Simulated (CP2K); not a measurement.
# Trifluoromethyloxirane: bond lengths and angles

Trifluoromethyloxirane (C₃H₃F₃O), its geometry optimised with PBE in CP2K. Hydrogen atoms carry no label.

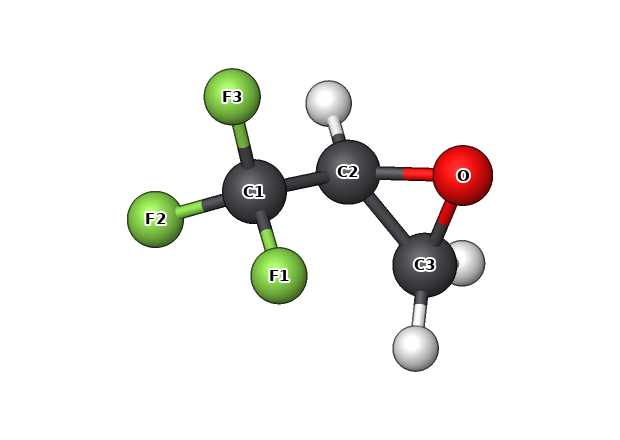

The atoms other than hydrogen don't lie in one plane. Among the bonds without hydrogen the shortest is an F–C bond with 1.356 Å, the longest a C–C bond with 1.515 Å. The four neighbours of C1 form a tetrahedron.

| bond | length (Å) |
| --- | --- |
| F1–C1 | 1.356 |
| C1–F2 | 1.371 |
| C1–F3 | 1.362 |
| C1–C2 | 1.515 |
| C2–C3 | 1.472 |
| C2–O | 1.435 |
| C3–O | 1.451 |

```
   angle  degrees
F1–C1–F2    108.3
F1–C1–F3    106.6
F1–C1–C2    113.0
F2–C1–F3    106.6
F2–C1–C2    109.9
F3–C1–C2    112.1
C1–C2–C3    120.9
 C1–C2–O    116.7
 C3–C2–O     59.9
 C2–C3–O     58.8
 C2–O–C3     61.3
```

Cost of the run (CP2K, relaxation, PBE, C3H3F3O, 10 atoms, basis TZV2P-MOLOPT): 4.8 min of wall time on 2 threads of Arm Neoverse V2, shared host.
